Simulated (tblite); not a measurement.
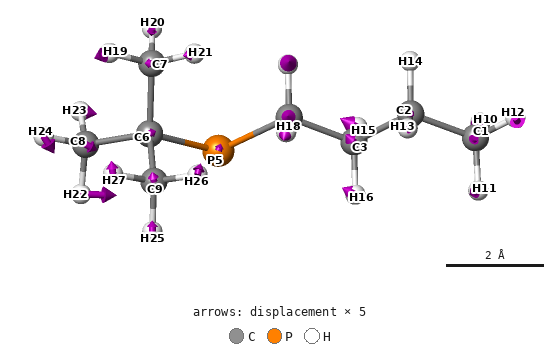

A relaxation of C₈H₁₈P (charge −1). The starting structure is drawn; purple arrows show the displacements, magnified 5 times. The two geometries are superimposed by the best rigid fit.

A ball-and-stick model, seen from a free direction.

Computed with tblite 0.8.0, GFN2-xTB geometry optimisation, gas phase. 

Which element moves most?

Answer. Hydrogen: up to 0.16 Å, against 0.07 Å for carbon.

What happened in the run?

Answer. The atom that moves furthest after the best rigid fit is an H atom (0.16 Å). By element the largest moves are H 0.16 Å, C 0.07 Å, P 0.03 Å. Some distances before and after: C–H 1.116 → 1.094 Å, C–C 1.539 → 1.520 Å, C–P 1.871 → 1.885 Å, C–C 1.515 → 1.527 Å. Among the angles between lasting bonds that change: H–C–H 106.1° → 109.1°, C–C–H 112.1° → 109.8°, P–C–C 109.6° → 111.9°. The energy falls by 0.091 eV in 54 geometry steps. Cost: 0.89 s on 1 thread of AMD EPYC 7R43 64-Core Processor, with other jobs on the host.
